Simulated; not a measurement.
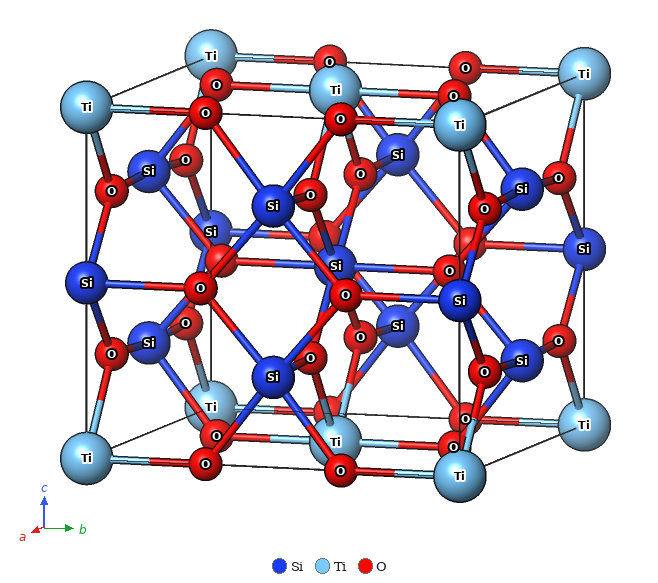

We look at a ball-and-stick model of the crystal slightly off an axis. One conventional unit cell is framed, with atoms on its boundary repeated.

TiSi3O8, space group Cmmm (No. 65), a = 6.011 Å, b = 6.115 Å, c = 5.504 Å, α = 90.00°, β = 90.00°, γ = 90.00°. Provenance: a structure type filled with these elements by a generator (whether the compound takes this form wasn't checked). Earlier steps of the study, as a rule a relaxation of our own, may have changed the cell and positions, so they can lie some per cent off the listed ones. It was the input of a calculation with the program.

This one geometry was computed with an electronic-structure code (DFT, plane waves, PAW) at four levels of theory: HSE06, PBE, r2SCAN and PBE0. It was relaxed beforehand with r2SCAN.

Q: Which level gives the highest pressure at this volume, and what does that say about its equilibrium volume?

A: Highest: PBE (8.3 GPa), which points to the largest equilibrium volume. Lowest, with the smallest volume: HSE06 (-2.2 GPa) and PBE0 (-2.3 GPa). Levels within 0.5 GPa of each other can't be told apart.

Q: How does the band gap change with the level of theory?

A: PBE: a gap of 1.79 eV, direct; r2SCAN: a gap of 2.23 eV, direct; HSE06: a gap of 3.61 eV, direct; PBE0: a gap of 4.39 eV, direct.

Q: Collect the results in a table.

A:
| level | cutoff (eV) | k-mesh of the run's cell | gap (eV) | pressure (GPa) |
| --- | --- | --- | --- | --- |
| HSE06 | 420 | 4×4×4 | 3.61 | -2.2 |
| PBE | 420 | 6×6×6 | 1.79 | 8.3 |
| r2SCAN | 500 | 6×6×6 | 2.23 | 0.0 |
| PBE0 | 420 | 4×4×4 | 4.39 | -2.3 |

Gaps are taken on the k-mesh, the band path or extra points of each run.

Wall times with 12 atoms in the input: PBE band structure, 4.3 s; r2SCAN single point, 6.3 s; HSE06 single point, 41 s; PBE0 single point, 69 s. They ran on one NVIDIA H100 GPU, with 2 threads of AMD EPYC 7R13 (Zen 3). This isn't a like-for-like benchmark. The hosts were shared, and the program was a development build.
